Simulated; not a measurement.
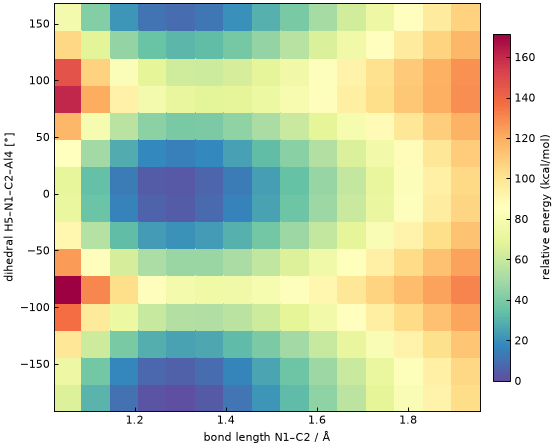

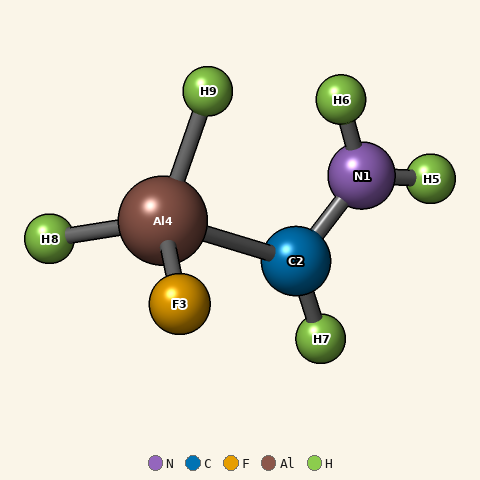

Energy landscape of CH₅AlFN. Coordinates scanned: (1) bond length N1–C2; (2) dihedral H5–N1–C2–Al4. Nothing is relaxed (all other coordinates rigid). The scan uses a 15 × 15 grid. Points are written as (first, second). Energies: kcal/mol, counted from the lowest grid point. Energies and slopes of some neighbouring points disagree (a jump in structure or state, or too coarse a mesh). The reference is spin-restricted, which grows unreliable where a bond is stretched far. The calculation used RKS PBE0-D4/def2-TZVP.

Drawn: one coloured cell a grid point. The second picture is the structure at the lowest point.

Q: Summarise what can be read from the map.

A: The lowest grid point is at (1.303 Å, −180°). Some other grid points that lie below all their computed neighbours, which need not make them true minima: (1.303 Å, 12°) (2.9 kcal/mol higher). The highest grid point, (1.054 Å, −84°), lies 172 kcal/mol above the lowest.

Time for the 225 points that were run: 13 min on 1 thread of Intel(R) Xeon(R) 6975P-C (Granite Rapids) (shared host).
